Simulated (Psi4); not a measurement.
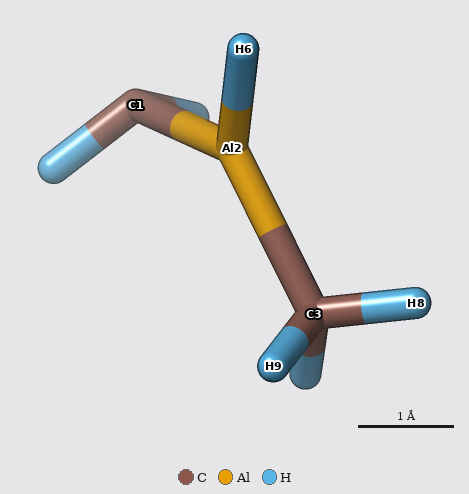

**Figure 1.** The input geometry (stick view, seen at a tilt; atoms are numbered from 1 in the order of the input). Sticks mark near contacts. Bond lengths as drawn: Al–C 1.95 Å, Al–H 1.59 Å and C–H 1.09 to 1.10 Å.

Single-point calculation, with input and output: C$_{2}$H$_{6}$Al

System: C$_{2}$H$_{6}$Al, multiplicity 2.
Method: PBE0/def2-TZVP, UKS, dispersion D4 (Psi4 1.11).

### What the program printed
```
Psi4 1.11 release

   => Loading Basis Set <=

    Name: DEF2-TZVP
    Role: ORBITAL
    Keyword: BASIS

   => PBE0-D4(BJ,EEQ)ATM: Empirical Dispersion <=

        a1 =       0.400856
        a2 =       5.029288
       alp =      16.000000
        s6 =       1.000000
        s8 =       1.200655
        s9 =       1.000000
        ga =       3.000000
        gc =       2.000000
        wf =       6.000000

         ---------------------------------------------------------
                                   SCF
                              UKS Reference
                        1 Threads,   1525 MiB Core
         ---------------------------------------------------------

  ==> Geometry <==

    Molecular point group: c1
    Full point group: C1

    Geometry (in Angstrom), charge = 0, multiplicity = 2:

       Center              X                  Y                   Z               Mass
    ------------   -----------------  -----------------  -----------------  -----------------
         C           -1.409712107562     0.943656352777    -0.633309167612    12.000000000000
         AL           0.306187892438     0.041856352777    -0.386409167612    26.981538530000
         C            0.713287892438    -0.928943647223     1.259690832388    12.000000000000
         H           -2.244612107562     0.253256352777    -0.471209167612     1.007825032230
         H           -1.530912107562     1.743756352777     0.106390832388     1.007825032230
         H            1.415087892438     0.098856352777    -1.531209167612     1.007825032230
         H           -0.121612107562    -0.959943647223     1.963990832388     1.007825032230
         H            1.011287892438    -1.960843647223     1.044290832388     1.007825032230
         H            1.565687892438    -0.470843647223     1.774490832388     1.007825032230

  Running in c1 symmetry.

  Rotational constants: A =      0.69485  B =      0.18289  C =      0.15287 [cm^-1]
  Rotational constants: A =  20831.05895  B =   5482.96193  C =   4583.04493 [MHz]
  Nuclear repulsion =   89.059557493862314

  Charge       = 0
  Multiplicity = 2
  Electrons    = 31
  Nalpha       = 16
  Nbeta        = 15

  ==> Algorithm <==

  SCF Algorithm Type is DF.
  DIIS enabled.
  MOM disabled.
  Fractional occupation disabled.
  Guess Type is SAD.
  Energy threshold   = 1.00e-06
  Density threshold  = 1.00e-06
  Integral threshold = 1.00e-12

  ==> Primary Basis <==

  Basis Set: DEF2-TZVP
    Blend: DEF2-TZVP
    Number of shells: 59
    Number of basis functions: 135
    Number of Cartesian functions: 150
    Spherical Harmonics?: true
    Max angular momentum: 3

  ==> DFT Potential <==

   => LibXC <=

    Version 7.1.2

   => Composite Functional: PBE0-D4BJEEQATM <=

    PBE0-d4bjeeqatm Hyb-GGA Exchange-Correlation Functional

    Deriv               =              1
    GGA                 =           TRUE
    Meta                =          FALSE

    Exchange Hybrid     =           TRUE
    MP2 Hybrid          =          FALSE

   => Exchange Functionals <=

    0.7500   Perdew, Burke & Ernzerhof

   => Exact (HF) Exchange <=

    0.2500               HF

   => Correlation Functionals <=

    1.0000   Perdew, Burke & Ernzerhof

   => LibXC Density Thresholds  <==

    XC_HYB_GGA_XC_PBEH:  1.00E-15

   => Molecular Quadrature <=

    Radial Scheme          =       TREUTLER
    Pruning Scheme         =           NONE
    Nuclear Scheme         =       TREUTLER

    Blocking Scheme        =         OCTREE
    BS radius alpha        =              1
    Pruning alpha          =              1
    Radial Points          =             75
    Spherical Points       =            302
    Total Points           =         195777
    Total Blocks           =           1501
    Max Points             =            256
    Max Functions          =            133
    Weights Tolerance      =       1.00E-15

   => Loading Basis Set <=

    Name: (DEF2-TZVP AUX)
    Role: JKFIT
    Keyword: DF_BASIS_SCF

  ==> Integral Setup <==

  DFHelper Memory: AOs need 0.057 GiB; user supplied 0.534 GiB.
  SCF_SUBTYPE=INCORE selected. In-core MEM_DF algorithm will be used.
  Using in-core AOs.

  ==> MemDFJK: Density-Fitted J/K Matrices <==

    J tasked:                   Yes
    K tasked:                   Yes
    wK tasked:                   No
    Memory [MiB]:               546
    Algorithm:                 Core
    Schwarz Cutoff:           1E-12
    Mask sparsity (%):       1.2291
    Fitting Condition:        1E-10

   => Auxiliary Basis Set <=

  Basis Set: (DEF2-TZVP AUX)
    Blend: DEF2-UNIVERSAL-JKFIT
    Number of shells: 124
    Number of basis functions: 386
    Number of Cartesian functions: 453
    Spherical Harmonics?: true
    Max angular momentum: 4

  Cached 100.0% of DFT collocation blocks in 0.584 [GiB].

  Minimum eigenvalue in the overlap matrix is 1.5920049809E-03.
  Reciprocal condition number of the overlap matrix is 2.2615434793E-04.
    Using symmetric orthogonalization.

  ==> Pre-Iterations <==

  SCF Guess: Superposition of Atomic Densities via on-the-fly atomic UHF (no occupation information).

   -------------------------
    Irrep   Nso     Nmo
   -------------------------
     A        135     135
   -------------------------
    Total     135     135
   -------------------------

  ==> Iterations <==

                           Total Energy        Delta E     RMS |[F,P]|

   @DF-UKS iter SAD:  -321.11164496812967   -3.21112e+02   0.00000e+00
   @DF-UKS iter   1:  -321.58495991548608   -4.73315e-01   6.73311e-03 DIIS/ADIIS
   @DF-UKS iter   2:  -321.47458608437086    1.10374e-01   6.81030e-03 DIIS/ADIIS
   @DF-UKS iter   3:  -321.99059065052865   -5.16005e-01   5.65481e-04 DIIS/ADIIS
   @DF-UKS iter   4:  -321.99340853387577   -2.81788e-03   2.29964e-04 DIIS/ADIIS
   @DF-UKS iter   5:  -321.99385592085741   -4.47387e-04   7.71133e-05 DIIS
   @DF-UKS iter   6:  -321.99391959553338   -6.36747e-05   1.35391e-05 DIIS
   @DF-UKS iter   7:  -321.99392364191431   -4.04638e-06   4.44681e-06 DIIS
   @DF-UKS iter   8:  -321.99392443161457   -7.89700e-07   1.75228e-06 DIIS
   @DF-UKS iter   9:  -321.99392456737581   -1.35761e-07   5.16496e-07 DIIS
  Energy and wave function converged.

  ==> Post-Iterations <==

   Electrons on quadrature grid:
      Nalpha   =   16.0000007940 ; deviation = 7.940e-07
      Nbeta    =   15.0000039940 ; deviation = 3.994e-06
      Ntotal   =   31.0000047880 ; deviation = 4.788e-06

   @Spin Contamination Metric:   4.527322248E-03
   @S^2 Expected:                7.500000000E-01
   @S^2 Observed:                7.545273222E-01
   @S   Expected:                5.000000000E-01
   @S   Observed:                5.000000000E-01

    Orbital Energies [Eh]
    ---------------------

    Alpha Occupied:

       1A    -56.127777     2A    -10.226320     3A    -10.197761
       4A     -4.160574     5A     -2.696192     6A     -2.687546
       7A     -2.686274     8A     -0.703648     9A     -0.686319
      10A     -0.414487    11A     -0.410705    12A     -0.405679
      13A     -0.401993    14A     -0.314833    15A     -0.296545
      16A     -0.258254

    Alpha Virtual:

      17A     -0.033162    18A      0.015646    19A      0.047869
      20A      0.096273    21A      0.106050    22A      0.112411
      23A      0.115078    24A      0.125927    25A      0.137496
      26A      0.180399    27A      0.182499    28A      0.192008
      29A      0.210616    30A      0.220093    31A      0.232600
      32A      0.245936    33A      0.256076    34A      0.282277
      35A      0.292898    36A      0.312281    37A      0.320632
      38A      0.348402    39A      0.367949    40A      0.421670
      41A      0.434367    42A      0.466735    43A      0.473860
      44A      0.478271    45A      0.511701    46A      0.544146
      47A      0.565171    48A      0.637446    49A      0.673261
      50A      0.708387    51A      0.719595    52A      0.742006
      53A      0.762660    54A      0.773497    55A      0.792850
      56A      0.815148    57A      0.819436    58A      0.823643
      59A      0.918788    60A      0.961131    61A      0.975565
      62A      1.000806    63A      1.016203    64A      1.034405
      65A      1.089439    66A      1.128789    67A      1.162472
      68A      1.173959    69A      1.179560    70A      1.222178
      71A      1.445934    72A      1.511165    73A      1.545854
      74A      1.566854    75A      1.571151    76A      1.593966
      77A      1.622625    78A      1.724245    79A      1.805259
      80A      1.846618    81A      1.867621    82A      1.874384
      83A      1.904693    84A      1.983293    85A      1.996516
      86A      2.063363    87A      2.079782    88A      2.107671
      89A      2.114563    90A      2.137794    91A      2.214400
      92A      2.248943    93A      2.294504    94A      2.339331
      95A      2.348783    96A      2.402578    97A      2.407158
      98A      2.476394    99A      2.559737   100A      2.582638
     101A      2.592777   102A      2.620445   103A      2.717581
     104A      2.807894   105A      2.898728   106A      2.927273
     107A      3.017066   108A      3.092587   109A      3.107080
     110A      3.146631   111A      3.170849   112A      3.180280
     113A      3.210013   114A      3.226319   115A      3.260084
     116A      3.287098   117A      3.333678   118A      3.376136
     119A      3.432358   120A      3.519625   121A      3.536001
     122A      3.554417   123A      3.573166   124A      3.612346
     125A      4.218029   126A      4.259598   127A      4.267934
     128A      4.275814   129A      4.362602   130A      7.956577
     131A      9.272093   132A      9.454955   133A      9.636264
     134A     22.006541   135A     22.254730

    Beta Occupied:

       1A    -56.127766     2A    -10.211413     3A    -10.196925
       4A     -4.160535     5A     -2.696203     6A     -2.687182
       7A     -2.686394     8A     -0.700425     9A     -0.648001
      10A     -0.410120    11A     -0.408113    12A     -0.400346
      13A     -0.397224    14A     -0.298146    15A     -0.289109

    Beta Virtual:

      16A     -0.080465    17A     -0.033051    18A      0.020916
      19A      0.052658    20A      0.099824    21A      0.107882
      22A      0.113744    23A      0.119932    24A      0.136190
      25A      0.140664    26A      0.184404    27A      0.187193
      28A      0.205918    29A      0.211693    30A      0.226280
      31A      0.238078    32A      0.255821    33A      0.258133
      34A      0.283571    35A      0.295921    36A      0.328926
      37A      0.340981    38A      0.356088    39A      0.381053
      40A      0.430998    41A      0.436752    42A      0.471180
      43A      0.476995    44A      0.484559    45A      0.518800
      46A      0.557920    47A      0.571251    48A      0.638703
      49A      0.686498    50A      0.721944    51A      0.724623
      52A      0.747603    53A      0.773784    54A      0.774783
      55A      0.796903    56A      0.821014    57A      0.825022
      58A      0.829572    59A      0.920253    60A      0.975438
      61A      0.981771    62A      1.007860    63A      1.030542
      64A      1.046095    65A      1.110368    66A      1.135608
      67A      1.167077    68A      1.182846    69A      1.188540
      70A      1.239322    71A      1.490713    72A      1.514192
      73A      1.547124    74A      1.569917    75A      1.580026
      76A      1.596432    77A      1.657872    78A      1.740728
      79A      1.808095    80A      1.855830    81A      1.868680
      82A      1.875466    83A      1.909105    84A      1.999606
      85A      2.000100    86A      2.074062    87A      2.081432
      88A      2.111620    89A      2.119067    90A      2.149608
      91A      2.219066    92A      2.256430    93A      2.302046
      94A      2.343707    95A      2.353617    96A      2.405154
      97A      2.409654    98A      2.482454    99A      2.564423
     100A      2.590491   101A      2.593944   102A      2.622709
     103A      2.738509   104A      2.814655   105A      2.904526
     106A      2.958837   107A      3.060755   108A      3.121894
     109A      3.159705   110A      3.164284   111A      3.178802
     112A      3.191386   113A      3.242221   114A      3.256402
     115A      3.262835   116A      3.309459   117A      3.336590
     118A      3.397214   119A      3.467624   120A      3.545949
     121A      3.552685   122A      3.575337   123A      3.585146
     124A      3.616501   125A      4.233957   126A      4.260656
     127A      4.276830   128A      4.290707   129A      4.363672
     130A      7.957561   131A      9.272040   132A      9.455486
     133A      9.636406   134A     22.023809   135A     22.255583

    Final Occupation by Irrep:
              A
    DOCC [    15 ]
    SOCC [     1 ]
    NA   [    16 ]
    NB   [    15 ]

  @DF-UKS Final Energy:  -321.99392456737581

   => Energetics <=

    Nuclear Repulsion Energy =             89.0595574938623145
    One-Electron Energy =                -620.1426160908260954
    Two-Electron Energy =                 232.9435213178130368
    DFT Exchange-Correlation Energy =     -23.8505277661810773
    Empirical Dispersion Energy =          -0.0038595220439816
    VV10 Nonlocal Energy =                  0.0000000000000000
    Total Energy =                       -321.9939245673758137

  UHF NO Occupations:
  HONO-2 :   14  A 1.9995799
  HONO-1 :   15  A 1.9986503
  HONO-0 :   16  A 1.0000000
  LUNO+0 :   17  A 0.0013497
  LUNO+1 :   18  A 0.0004201
  LUNO+2 :   19  A 0.0003349
  LUNO+3 :   20  A 0.0001532

Computation Completed

Properties will be evaluated at   0.000000,   0.000000,   0.000000 [a0]

Properties computed using the SCF density matrix

 Multipole Moments:

 ------------------------------------------------------------------------------------
     Multipole            Electronic (a.u.)      Nuclear  (a.u.)        Total (a.u.)
 ------------------------------------------------------------------------------------

 L = 1.  Multiply by 2.5417464519 to convert [e a0] to [Debye]
 Dipole X            :          0.0800179           -0.1949731           -0.1149553
 Dipole Y            :          1.0896033           -1.2535556           -0.1639523
 Dipole Z            :         -2.5769520            3.0645987            0.4876467
 Magnitude           :                                                    0.5271569

 ------------------------------------------------------------------------------------

	total time  =         20 seconds =       0.33 minutes

    Psi4 run time: 0:00:19.56
```

This output came from the following input.

### The input (calc.in)
```
memory 1600 mb

molecule {
  0 2
  C     -1.219100     0.923600    -0.783300
  Al     0.496800     0.021800    -0.536400
  C      0.903900    -0.949000     1.109700
  H     -2.054000     0.233200    -0.621200
  H     -1.340300     1.723700    -0.043600
  H      1.605700     0.078800    -1.681200
  H      0.069000    -0.980000     1.814000
  H      1.201900    -1.980900     0.894300
  H      1.756300    -0.490900     1.624500
  symmetry c1
}

set {
  basis     def2-TZVP
  reference uks
}

energy('pbe0-d4')
```

Launched with:
```bash
psi4 -n 1 calc.in calc.out
```

### Key numbers

| quantity | value |
| --- | --- |
| outcome | converged |
| total energy | −321.993925 hartree |
| dispersion energy | −0.003860 hartree |
| basis functions | 135 |
| ⟨S²⟩ | 0.755 |
| dipole moment | 1.34 D |
| hardware | 1 thread of AMD EPYC (Zen 3), 128 GiB of memory available, shared host |
| wall time | 21 s |
| peak memory | 0.87 GiB |
